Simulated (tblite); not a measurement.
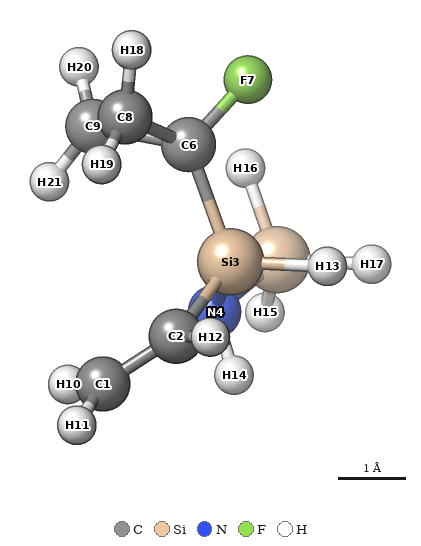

Figure 1. The input geometry (ball-and-stick view, seen at a tilt; atoms are numbered from 1 in the order of the input).

# Geometry relaxation of C$_{5}$H$_{12}$FNSi$_{2}$

The run: geometry relaxation of C$_{5}$H$_{12}$FNSi$_{2}$. Method and program: GFN2-xTB geometry optimisation, gas phase (tblite 0.8.0).

It belongs to a series of runs on one base structure; here: H on Si replaced by vinyl.

**What the program printed**
```
step      E/eV     max force
  0    -759.07989    2.082
  1    -759.16186    0.826
  2    -759.20766    0.670
  3    -759.24172    0.627
  4    -759.29615    0.603
  5    -759.34354    0.438
  6    -759.37198    0.406
  7    -759.39819    0.383
  8    -759.42285    0.370
  9    -759.44205    0.404
 10    -759.45737    0.336
 11    -759.47079    0.269
 12    -759.48043    0.264
 13    -759.48806    0.178
 14    -759.49356    0.224
 15    -759.49759    0.144
 16    -759.50092    0.111
 17    -759.50340    0.167
 18    -759.50604    0.195
 19    -759.50804    0.152
 20    -759.50971    0.107
 21    -759.51136    0.138
 22    -759.51343    0.141
 23    -759.51558    0.162
 24    -759.51719    0.107
 25    -759.51816    0.056
 26    -759.51883    0.084
 27    -759.51953    0.103
 28    -759.52047    0.100
 29    -759.52165    0.091
 30    -759.52285    0.103
 31    -759.52382    0.071
 32    -759.52463    0.085
 33    -759.52537    0.072
 34    -759.52623    0.079
 35    -759.52728    0.089
 36    -759.52837    0.079
 37    -759.52933    0.078
 38    -759.53010    0.077
 39    -759.53071    0.068
 40    -759.53116    0.051
 41    -759.53154    0.052
 42    -759.53200    0.066
 43    -759.53265    0.086
 44    -759.53346    0.080
 45    -759.53428    0.066
 46    -759.53505    0.086
 47    -759.53579    0.077
 48    -759.53653    0.073
 49    -759.53719    0.059
 50    -759.53776    0.055
 51    -759.53837    0.076
 52    -759.53911    0.079
 53    -759.53990    0.074
 54    -759.54056    0.052
 55    -759.54106    0.055
 56    -759.54157    0.054
 57    -759.54213    0.056
 58    -759.54261    0.042
 59    -759.54292    0.042
 60    -759.54313    0.041
 61    -759.54333    0.032
 62    -759.54358    0.033
 63    -759.54384    0.035
 64    -759.54409    0.035
 65    -759.54430    0.038
 66    -759.54452    0.040
 67    -759.54477    0.040
 68    -759.54506    0.035
 69    -759.54541    0.052
 70    -759.54577    0.051
 71    -759.54613    0.035
 72    -759.54640    0.036
 73    -759.54663    0.050
 74    -759.54691    0.049
 75    -759.54737    0.066
 76    -759.54784    0.056
 77    -759.54824    0.043
 78    -759.54857    0.049
 79    -759.54886    0.043
 80    -759.54918    0.058
 81    -759.54950    0.038
 82    -759.54975    0.029
 83    -759.54987    0.034
 84    -759.55000    0.036
 85    -759.55020    0.042
 86    -759.55039    0.041
 87    -759.55051    0.022
 88    -759.55056    0.019
 89    -759.55059    0.017
 90    -759.55063    0.020
 91    -759.55069    0.018
 92    -759.55075    0.019
 93    -759.55080    0.021
 94    -759.55085    0.018
 95    -759.55090    0.017
 96    -759.55096    0.015
 97    -759.55101    0.015
 98    -759.55106    0.016
 99    -759.55112    0.016
100    -759.55120    0.023
101    -759.55131    0.026
102    -759.55145    0.026
103    -759.55159    0.022
104    -759.55170    0.024
105    -759.55181    0.024
106    -759.55195    0.029
107    -759.55213    0.036
108    -759.55237    0.035
109    -759.55260    0.028
110    -759.55276    0.031
111    -759.55287    0.032
112    -759.55299    0.028
113    -759.55317    0.026
114    -759.55333    0.031
115    -759.55347    0.022
116    -759.55354    0.019
117    -759.55359    0.014
118    -759.55363    0.016
119    -759.55368    0.017
120    -759.55374    0.017
121    -759.55378    0.012
122    -759.55382    0.015
123    -759.55386    0.017
124    -759.55391    0.018
125    -759.55398    0.023
126    -759.55406    0.022
127    -759.55416    0.027
128    -759.55428    0.030
129    -759.55445    0.035
130    -759.55465    0.034
131    -759.55490    0.045
132    -759.55511    0.028
133    -759.55533    0.032
134    -759.55545    0.034
135    -759.55564    0.026
136    -759.55579    0.024
137    -759.55595    0.024
138    -759.55611    0.029
139    -759.55629    0.037
140    -759.55649    0.034
141    -759.55670    0.040
142    -759.55689    0.041
143    -759.55711    0.037
144    -759.55729    0.020
145    -759.55738    0.021
146    -759.55749    0.023
147    -759.55758    0.029
148    -759.55768    0.025
149    -759.55774    0.020
150    -759.55780    0.018
151    -759.55784    0.013
152    -759.55788    0.014
153    -759.55791    0.009
```

**Trajectory as extended XYZ (Å, eV, eV/Å), 5 of the 154 frames kept, from step=0 to step=153**
```
21
Properties=species:S:1:pos:R:3:forces:R:3 step=0 energy=-759.07989
C     1.2294    1.9165   -1.7794   -0.2350  -0.1270   0.3630
C     1.1596    1.7020   -0.4678    0.6910   0.1880  -0.4330
Si   -0.0545    0.6377    0.4414    0.2630   0.5310   0.7010
N    -1.5257    0.8013   -0.4300    0.2620   0.0320  -0.1830
Si   -2.7991    0.0933    0.4544   -1.8970  -0.7550   0.4090
C     0.5159   -1.1456    0.6233    0.3560  -0.1300  -0.3420
F     0.0185   -1.8283    1.7243    0.1400   0.1720  -0.2800
C     1.9096   -1.5455    0.1975   -0.4400  -0.5270  -0.0120
C     0.7158   -1.9815   -0.6135    0.1920   0.0690   0.1210
H     0.5065    1.4740   -2.4678    0.3380   0.1870   0.3060
H     1.9856    2.5594   -2.2026   -0.0500  -0.0190  -0.1200
H     1.8885    2.1569    0.2017    0.0410   0.0640  -0.3810
H    -0.2491    1.2857    1.7696    0.2710  -0.3160  -0.0310
H    -1.7143    1.7806   -0.5482   -0.0320   0.2330  -0.5100
H    -4.0313    0.3975   -0.3165    0.2980  -0.0610   0.1470
H    -2.6155   -1.3678    0.5518    0.0570   0.4280  -0.0180
H    -2.9100    0.7529    1.7729   -0.0650  -0.2390  -0.0950
H     2.4063   -2.3096    0.7880   -0.0870   0.1710  -0.0640
H     2.5757   -0.8229   -0.2440   -0.0690   0.1650   0.1590
H     0.4106   -3.0158   -0.5569    0.0380  -0.0070  -0.0210
H     0.5686   -1.5238   -1.5877   -0.0740  -0.0590   0.2840
21
Properties=species:S:1:pos:R:3:forces:R:3 step=38 energy=-759.53010
C     1.2164    1.9060   -1.7926   -0.0430   0.0410   0.0060
C     1.2747    1.7315   -0.4827   -0.0150   0.0000   0.0060
Si    0.0542    0.7573    0.5719    0.0090  -0.0630   0.0430
N    -1.5300    0.8163   -0.1186    0.0100  -0.0010   0.0080
Si   -2.9817    0.0514    0.4714   -0.0080  -0.0120  -0.0210
C     0.5811   -1.0694    0.6191   -0.0040  -0.0180  -0.0080
F     0.0499   -1.7465    1.7063    0.0000   0.0240  -0.0160
C     1.9286   -1.5668    0.1887   -0.0040   0.0150   0.0350
C     0.7155   -1.9059   -0.6187   -0.0280   0.0120  -0.0010
H     0.4228    1.4871   -2.3892   -0.0270  -0.0260  -0.0040
H     1.9474    2.4901   -2.3310    0.0210  -0.0220  -0.0290
H     2.0984    2.1902    0.0499    0.0110  -0.0140   0.0160
H     0.0828    1.2590    1.9528    0.0190  -0.0030   0.0130
H    -1.6806    1.5819   -0.7545   -0.0170   0.0150  -0.0100
H    -4.0118    0.4392   -0.4980    0.0210   0.0040   0.0220
H    -2.7876   -1.3955    0.4904    0.0460   0.0280  -0.0160
H    -3.3159    0.5367    1.8153    0.0060   0.0030  -0.0350
H     2.3752   -2.3564    0.7735    0.0100  -0.0040   0.0170
H     2.6339   -0.8473   -0.1973   -0.0090   0.0110  -0.0140
H     0.3500   -2.9208   -0.5758   -0.0010  -0.0020   0.0030
H     0.5677   -1.4211   -1.5705    0.0050   0.0120  -0.0150
21
Properties=species:S:1:pos:R:3:forces:R:3 step=76 energy=-759.54784
C     1.0839    1.8498   -1.8031    0.0060   0.0020  -0.0110
C     1.3005    1.6776   -0.5093   -0.0080  -0.0240   0.0050
Si    0.1071    0.7864    0.6462    0.0110   0.0300   0.0100
N    -1.4823    0.9110   -0.0225    0.0280   0.0490   0.0000
Si   -2.9249    0.0190    0.3715    0.0030  -0.0170   0.0250
C     0.5654   -1.0535    0.6572   -0.0080   0.0140   0.0100
F     0.0011   -1.7457    1.7155    0.0020  -0.0090   0.0160
C     1.9115   -1.5583    0.2354    0.0020  -0.0030   0.0220
C     0.7067   -1.8547   -0.6013   -0.0210   0.0110  -0.0030
H     0.1791    1.4935   -2.2677   -0.0150   0.0130  -0.0320
H     1.7859    2.3467   -2.4552    0.0120   0.0130  -0.0120
H     2.2261    2.0507   -0.0892   -0.0180  -0.0010   0.0190
H     0.2228    1.2974    2.0207    0.0050  -0.0150  -0.0120
H    -1.6576    1.7919   -0.4808    0.0020  -0.0110   0.0050
H    -3.8709    0.4054   -0.6773   -0.0320  -0.0120  -0.0130
H    -2.5994   -1.4007    0.3310    0.0030   0.0080  -0.0110
H    -3.4392    0.4035    1.6904    0.0010  -0.0070  -0.0010
H     2.3425   -2.3669    0.8046    0.0060  -0.0320   0.0160
H     2.6281   -0.8349   -0.1209    0.0090   0.0010  -0.0140
H     0.3197   -2.8618   -0.5945    0.0110  -0.0300   0.0080
H     0.5849   -1.3394   -1.5402    0.0020   0.0190  -0.0270
21
Properties=species:S:1:pos:R:3:forces:R:3 step=115 energy=-759.55347
C     1.0617    1.9298   -1.8411    0.0060  -0.0040   0.0010
C     1.3148    1.6801   -0.5663    0.0030  -0.0030  -0.0140
Si    0.1326    0.8163    0.6193    0.0080  -0.0150  -0.0050
N    -1.4736    0.9412   -0.0050   -0.0010   0.0090  -0.0020
Si   -2.8749   -0.0334    0.3489   -0.0020  -0.0010  -0.0100
C     0.5435   -1.0349    0.6745    0.0170   0.0010   0.0060
F    -0.0702   -1.6840    1.7340    0.0070   0.0020  -0.0090
C     1.8775   -1.6038    0.2967   -0.0040   0.0160   0.0090
C     0.6815   -1.8644   -0.5660    0.0070  -0.0090  -0.0040
H     0.1260    1.6446   -2.2951    0.0000   0.0040   0.0060
H     1.7678    2.4262   -2.4904   -0.0030  -0.0020  -0.0020
H     2.2709    1.9914   -0.1637   -0.0040  -0.0060   0.0000
H     0.2930    1.3528    1.9789   -0.0040  -0.0010   0.0180
H    -1.6815    1.8380   -0.4153   -0.0090  -0.0070   0.0040
H    -3.8652    0.3827   -0.6485   -0.0050   0.0060   0.0030
H    -2.4999   -1.4317    0.1810   -0.0060   0.0080  -0.0030
H    -3.3688    0.2277    1.7042    0.0050  -0.0040   0.0000
H     2.2569   -2.4218    0.8917   -0.0100   0.0170  -0.0100
H     2.6353   -0.9211   -0.0558   -0.0010  -0.0050   0.0030
H     0.2590   -2.8573   -0.5544   -0.0070  -0.0160   0.0130
H     0.6046   -1.3613   -1.5172    0.0040   0.0110  -0.0020
21
Properties=species:S:1:pos:R:3:forces:R:3 step=153 energy=-759.55791
C     1.0066    2.0128   -1.8705    0.0010  -0.0020   0.0010
C     1.3308    1.6277   -0.6466    0.0000   0.0010  -0.0060
Si    0.1489    0.8361    0.5881    0.0000   0.0010  -0.0040
N    -1.4716    0.9721    0.0058   -0.0030   0.0060   0.0040
Si   -2.8431   -0.0699    0.2762   -0.0010   0.0030   0.0040
C     0.5313   -1.0158    0.7095   -0.0070  -0.0020  -0.0040
F    -0.1169   -1.6159    1.7770    0.0010  -0.0040   0.0010
C     1.8670   -1.6123    0.3879   -0.0010  -0.0030   0.0030
C     0.6889   -1.8987   -0.4913    0.0050  -0.0020  -0.0010
H     0.0052    1.8881   -2.2506    0.0040  -0.0010  -0.0010
H     1.7152    2.4656   -2.5481   -0.0030  -0.0030   0.0000
H     2.3508    1.7793   -0.3153    0.0010   0.0070  -0.0010
H     0.3425    1.4180    1.9260    0.0010  -0.0010   0.0060
H    -1.7040    1.8913   -0.3339   -0.0020   0.0020  -0.0020
H    -3.9201    0.5428   -0.5070    0.0010   0.0020   0.0040
H    -2.5045   -1.3945   -0.2353   -0.0020  -0.0090  -0.0010
H    -3.1950   -0.1222    1.6963    0.0060   0.0000  -0.0070
H     2.2226   -2.4082    1.0249    0.0010  -0.0030   0.0040
H     2.6421   -0.9551    0.0255   -0.0050   0.0010   0.0000
H     0.2555   -2.8864   -0.4423    0.0000   0.0030  -0.0030
H     0.6389   -1.4377   -1.4656    0.0020   0.0040   0.0020
```

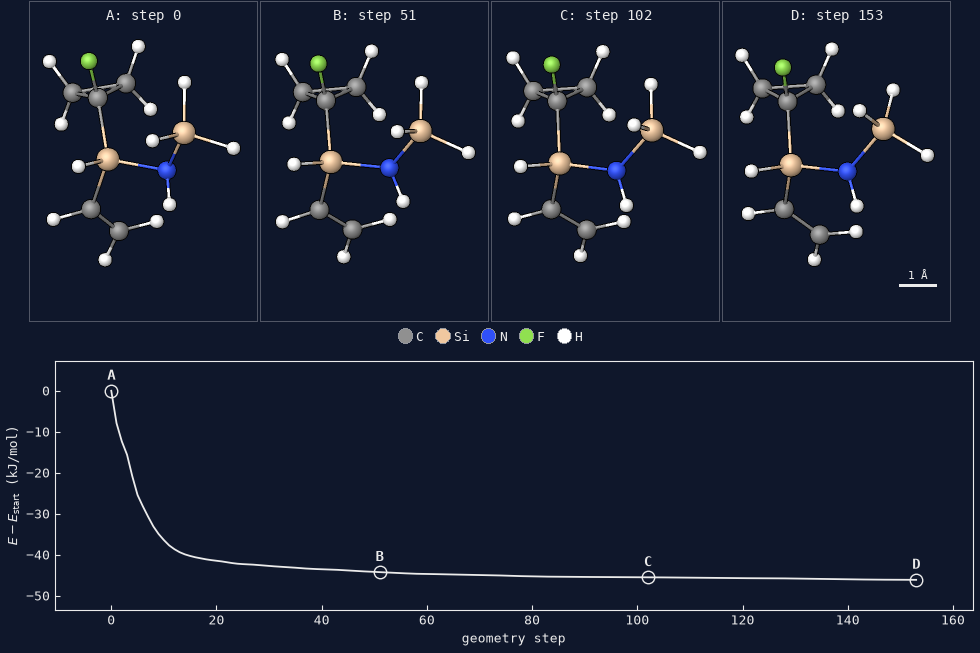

Figure 2. Frames of the relaxation (ball-and-stick view, seen at a tilt) above the curves, on which the letters mark them (steps are counted from 0).

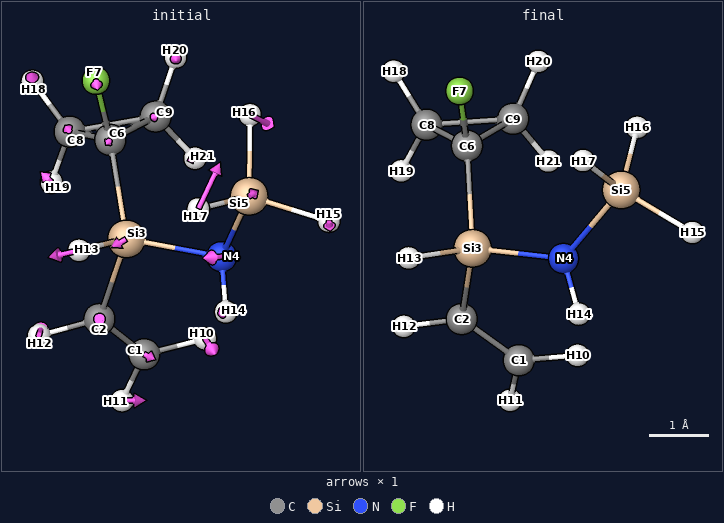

Figure 3. Before (left) and after (right) the relaxation, at one scale (ball-and-stick view, seen at a tilt). The pink arrows give the displacements, at true length. After 153 geometry steps the energy has fallen by 46.1 kJ/mol. The largest force component goes from 1.9 to 0.009 eV/Å. H17 moves most after the best rigid fit: 0.93 Å. Largest moves by element: H 0.93 Å, N 0.47 Å, Si 0.32 Å, C 0.26 Å, F 0.26 Å. Among the contacts that change: N4–Si5 1.704 → 1.744 Å, C2–Si3 1.853 → 1.884 Å, Si5–H15 1.485 → 1.466 Å, Si3–H13 1.491 → 1.472 Å. Among the angles that change: Si3–N4–Si5 109.7° → 129.7°, N4–Si3–C6 113.5° → 106.7°, N4–Si3–H13 107.4° → 113.5°. (Atoms are counted from 1 in the order of the input.)

This output came from the following input.

**Input**
```
{"job": {"kind": "relax", "xc": "GFN2-xTB", "basis": "xTB"}, "charge": 0, "multiplicity": 1}
C      1.229400     1.916500    -1.779400
C      1.159600     1.702000    -0.467800
Si    -0.054500     0.637700     0.441400
N     -1.525700     0.801300    -0.430000
Si    -2.799100     0.093300     0.454400
C      0.515900    -1.145600     0.623300
F      0.018500    -1.828300     1.724300
C      1.909600    -1.545500     0.197500
C      0.715800    -1.981500    -0.613500
H      0.506500     1.474000    -2.467800
H      1.985600     2.559400    -2.202600
H      1.888500     2.156900     0.201700
H     -0.249100     1.285700     1.769600
H     -1.714300     1.780600    -0.548200
H     -4.031300     0.397500    -0.316500
H     -2.615500    -1.367800     0.551800
H     -2.910000     0.752900     1.772900
H      2.406300    -2.309600     0.788000
H      2.575700    -0.822900    -0.244000
H      0.410600    -3.015800    -0.556900
H      0.568600    -1.523800    -1.587700
```

The first line tells a small driver script what to run in tblite; the rest is the geometry in Å.

Command:
```bash
OMP_NUM_THREADS=1 python <driver script> task.json out
```

**Results in brief**

```json
{"quantity": "outcome", "value": "converged"}
{"quantity": "total energy", "value": "−759.5579 eV"}
{"quantity": "hardware", "value": "1 CPU thread, shared host"}
{"quantity": "wall time", "value": "2.5 s"}
{"quantity": "peak memory", "value": "0.18 GiB"}
```

Hardware used: one thread of Arm Neoverse N1. The machine was shared with other jobs.
